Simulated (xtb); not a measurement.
## CH3O2Si: energy and gradient calculation

The run: energy and gradient calculation of CH3O2Si, multiplicity 4, SMILES O=CO[SiH2]. Method and program: GFN2-xTB (xtb 6.7.1).

The geometry is that of the parent species in another charge or spin state. The geometry comes from this level: GFN2-xTB.

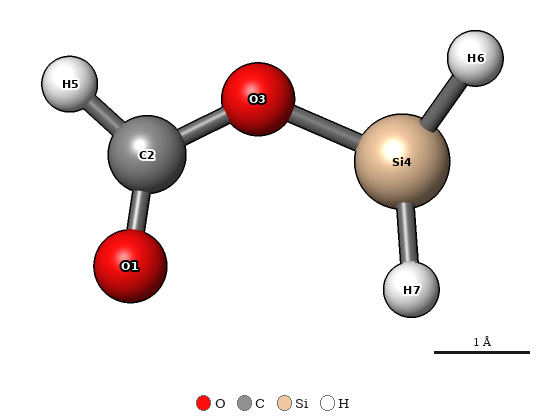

The input geometry (ball-and-stick view, seen on its broad side; atoms are numbered from 1 in the order of the input).

## Input file (mol.xyz)
```
7

O      0.669190    -1.734920    -0.024860
C      0.938340    -0.717110     0.550080
O      0.247660     0.397790     0.484870
Si    -1.169050     0.729380    -0.300460
H      1.809760    -0.598360     1.216200
H     -0.978850     2.136040    -0.584680
H     -1.517050    -0.212810    -1.341150
```

Launched with:
```bash
xtb mol.xyz --grad --json --gfn 2 --chrg 0 -u 3 > run.log 2> xtb.err
```

## Log
```
* xtb version 6.7.1
   ID    Z sym.   atoms
    1    8 O      1, 3
    2    6 C      2
    3   14 Si     4
    4    1 H      5-7

           -------------------------------------------------
          |                Calculation Setup                |
           -------------------------------------------------

          program call               : xtb mol.xyz --grad --json --gfn 2 --chrg 0 -u 3
          coordinate file            : mol.xyz
          omp threads                :                     1

           -------------------------------------------------
          |                 G F N 2 - x T B                 |
           -------------------------------------------------

      * Hamiltonian:
        H0-scaling (s, p, d)           1.850000    2.230000    2.230000
        zeta-weighting                 0.500000
      * Dispersion:
        s8                             2.700000
        a1                             0.520000
        a2                             5.000000
        s9                             5.000000
      * Repulsion:
        kExp                           1.500000    1.000000
        rExp                           1.000000
      * Coulomb:
        alpha                          2.000000
        third order                    shell-resolved
        anisotropic                    true
        a3                             3.000000
        a5                             4.000000
        cn-shift                       1.200000
        cn-exp                         4.000000
        max-rad                        5.000000

          ...................................................
          :                      SETUP                      :
          :.................................................:
          :  # basis functions                  25          :
          :  # atomic orbitals                  24          :
          :  # shells                           12          :
          :  # electrons                        23          :
          :  max. iterations                   250          :
          :  Hamiltonian                  GFN2-xTB          :
          :  restarted?                      false          :
          :  GBSA solvation                  false          :
          :  PC potential                    false          :
          :  electronic temp.          300.0000000     K    :
          :  accuracy                    1.0000000          :
          :  -> integral cutoff          0.2500000E+02      :
          :  -> integral neglect         0.1000000E-07      :
          :  -> SCF convergence          0.1000000E-05 Eh   :
          :  -> wf. convergence          0.1000000E-03 e    :
          :  Broyden damping             0.4000000          :
          :  net charge                          0          :
          :  unpaired electrons                  3          :
          ...................................................

 iter      E             dE          RMSdq      gap      omega  full diag
   1    -13.4110833 -0.134111E+02  0.651E+00    0.77       0.0  T
   2    -13.3976611  0.134222E-01  0.427E+00    1.20       1.0  T
   3    -13.1077761  0.289885E+00  0.782E+00    0.61       1.0  T
   4    -13.4115902 -0.303814E+00  0.241E+00    0.96       1.0  T
   5    -13.4184138 -0.682362E-02  0.141E+00    0.92       1.0  T
   6    -13.4195430 -0.112922E-02  0.128E+00    1.03       1.0  T
   7    -13.4206461 -0.110303E-02  0.547E-01    1.11       1.0  T
   8    -13.4211475 -0.501423E-03  0.310E-01    1.08       1.0  T
   9    -13.4211861 -0.386203E-04  0.227E-01    1.07       1.0  T
  10    -13.4207957  0.390427E-03  0.276E-01    1.09       1.0  T
  11    -13.4212131 -0.417427E-03  0.122E-01    1.06       1.0  T
  12    -13.4212203 -0.718165E-05  0.828E-02    1.06       1.0  T
  13    -13.4212183  0.194108E-05  0.430E-02    1.05       1.0  T
  14    -13.4212243 -0.596353E-05  0.167E-02    1.05       2.3  T
  15    -13.4212247 -0.413119E-06  0.872E-03    1.05       4.3  T
  16    -13.4212251 -0.396290E-06  0.778E-04    1.05      48.6  T
  17    -13.4212251  0.355447E-08  0.103E-03    1.05      36.5  T
  18    -13.4212251 -0.344212E-08  0.360E-04    1.05     104.8  T

   *** convergence criteria satisfied after 18 iterations ***

         #    Occupation            Energy/Eh            Energy/eV
      -------------------------------------------------------------
         1        2.0000           -0.7646473             -20.8071
       ...           ...                  ...                  ...
         7        2.0000           -0.5432556             -14.7827
         8        2.0000           -0.4874891             -13.2653
         9        2.0000           -0.4746700             -12.9164
        10        1.9708           -0.4391759             -11.9506
        11        1.0292           -0.4325201             -11.7695
        12        1.0000           -0.2939641              -7.9992
        13        1.0000           -0.2181387              -5.9359 (HOMO)
        14                         -0.1796614              -4.8888 (LUMO)
        15                         -0.1570908              -4.2747
        16                         -0.1375702              -3.7435
        17                         -0.0413710              -1.1258
        18                         -0.0027820              -0.0757
       ...                                ...                  ...
        24                          0.7744513              21.0739
      -------------------------------------------------------------
                  HL-Gap            0.0384774 Eh            1.0470 eV
             Fermi-level           -0.3173740 Eh           -8.6362 eV

 SCC (total)                   0 d,  0 h,  0 min,  0.006 sec
 SCC setup                      ...        0 min,  0.000 sec (  1.315%)
 Dispersion                     ...        0 min,  0.000 sec (  0.607%)
 classical contributions        ...        0 min,  0.000 sec (  0.261%)
 integral evaluation            ...        0 min,  0.001 sec ( 11.500%)
 iterations                     ...        0 min,  0.004 sec ( 62.691%)
 molecular gradient             ...        0 min,  0.001 sec ( 21.352%)
 printout                       ...        0 min,  0.000 sec (  2.080%)

         :::::::::::::::::::::::::::::::::::::::::::::::::::::
         ::                     SUMMARY                     ::
         :::::::::::::::::::::::::::::::::::::::::::::::::::::
         :: total energy             -13.318881232597 Eh    ::
         :: gradient norm              0.183839644701 Eh/a0 ::
         :: HOMO-LUMO gap              1.047022258911 eV    ::
         ::.................................................::
         :: SCC energy               -13.421224642643 Eh    ::
         :: -> isotropic ES            0.040184195158 Eh    ::
         :: -> anisotropic ES         -0.004373860499 Eh    ::
         :: -> anisotropic XC         -0.002865165410 Eh    ::
         :: -> dispersion             -0.003498499130 Eh    ::
         :: repulsion energy           0.102343410046 Eh    ::
         :: add. restraining           0.000000000000 Eh    ::
         :: total charge               0.000000000000 e     ::
         :::::::::::::::::::::::::::::::::::::::::::::::::::::

           -------------------------------------------------
          |                Property Printout                |
           -------------------------------------------------

    * Orbital Energies and Occupations

         #    Occupation            Energy/Eh            Energy/eV
      -------------------------------------------------------------
         1        2.0000           -0.7646473             -20.8071
         2        2.0000           -0.7197378             -19.5851
         3        2.0000           -0.6878579             -18.7176
         4        2.0000           -0.6014451             -16.3662
         5        2.0000           -0.5797928             -15.7770
         6        2.0000           -0.5631012             -15.3228
         7        2.0000           -0.5432556             -14.7827
         8        2.0000           -0.4874891             -13.2653
         9        2.0000           -0.4746700             -12.9164
        10        1.9708           -0.4391759             -11.9506
        11        1.0292           -0.4325201             -11.7695
        12        1.0000           -0.2939641              -7.9992
        13        1.0000           -0.2181387              -5.9359 (HOMO)
        14                         -0.1796614              -4.8888 (LUMO)
        15                         -0.1570908              -4.2747
        16                         -0.1375702              -3.7435
        17                         -0.0413710              -1.1258
        18                         -0.0027820              -0.0757
        19                          0.1515540               4.1240
        20                          0.2873341               7.8188
        21                          0.5304219              14.4335
        22                          0.6440060              17.5243
        23                          0.6772291              18.4283
        24                          0.7744513              21.0739
      -------------------------------------------------------------
                  HL-Gap            0.0384774 Eh            1.0470 eV
             Fermi-level           -0.3173740 Eh           -8.6362 eV

     #   Z          covCN         q      C6AA      α(0)
     1   8 O        0.856    -0.312    19.999     5.996
     2   6 C        2.709     0.185    24.019     8.022
     3   8 O        1.624    -0.344    19.804     6.007
     4  14 Si       2.690     0.395   179.672    29.438
     5   1 H        0.923     0.118     1.633     1.999
     6   1 H        0.922    -0.012     3.284     2.834
     7   1 H        0.922    -0.030     3.633     2.981

 Mol. C6AA /au·bohr⁶  :       1000.625875
 Mol. C8AA /au·bohr⁸  :      37508.329595
 Mol. α(0) /au        :         57.275765

Wiberg/Mayer (AO) data.
largest (>0.10) Wiberg bond orders for each atom

 ---------------------------------------------------------------------------
     #   Z sym  total        # sym  WBO       # sym  WBO       # sym  WBO
 ---------------------------------------------------------------------------
     1   8 O    1.912 --     2 C    1.539     5 H    0.120     3 O    0.108
     2   6 C    3.429 --     1 O    1.539     3 O    1.046     5 H    0.748
     3   8 O    2.296 --     2 C    1.046     4 Si   1.038     1 O    0.108
     4  14 Si   2.905 --     3 O    1.038     7 H    0.877     6 H    0.801
     5   1 H    0.933 --     2 C    0.748     1 O    0.120
     6   1 H    0.971 --     4 Si   0.801
     7   1 H    0.977 --     4 Si   0.877
 ---------------------------------------------------------------------------

Topologies differ in total number of bonds
Writing topology from bond orders to xtbtopo.mol

molecular dipole:
                 x           y           z       tot (Debye)
 q only:       -0.588       0.886       0.028
   full:        0.066       0.875       0.016       2.230
molecular quadrupole (traceless):
                xx          xy          yy          xz          yz          zz
 q only:        4.053      -1.307      -4.251       2.085      -1.703       0.198
  q+dip:        2.051       1.203      -4.603       2.914      -2.024       2.552
   full:        2.320      -0.305      -4.470       3.412      -2.774       2.151

           -------------------------------------------------
          | TOTAL ENERGY              -13.318881232597 Eh   |
          | GRADIENT NORM               0.183839644701 Eh/α |
          | HOMO-LUMO GAP               1.047022258911 eV   |
           -------------------------------------------------

------------------------------------------------------------------------
------------------------------------------------------------------------
 total:
 *  cpu-time:     0 d,  0 h,  0 min,  0.017 sec
 * ratio c/w:     0.999 speedup
 SCF:
 *  cpu-time:     0 d,  0 h,  0 min,  0.006 sec
 * ratio c/w:     1.000 speedup
```

## Standard error
```
normal termination of xtb
```

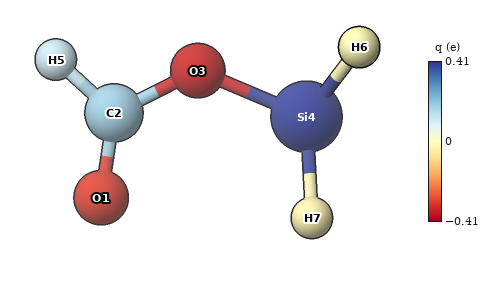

Mulliken charges, as the colour of each atom (ball-and-stick view, seen on its broad side; atoms are numbered from 1 in the order of the input). By element: O −0.34 to −0.31, C +0.19, Si +0.39 and H −0.03 to +0.12 e.

## Key numbers

```tsv
quantity	value
outcome	converged
electrons treated	23
total energy	−13.318881 hartree
dispersion energy	−0.003498 hartree
basis functions	25
largest force	7.148 eV/Å
dipole moment	2.23 D
hardware	1 thread of Intel Xeon @ 2.50GHz (Skylake/Cascade Lake), 64 GiB of memory available, shared host
peak memory	0.07 GiB
```
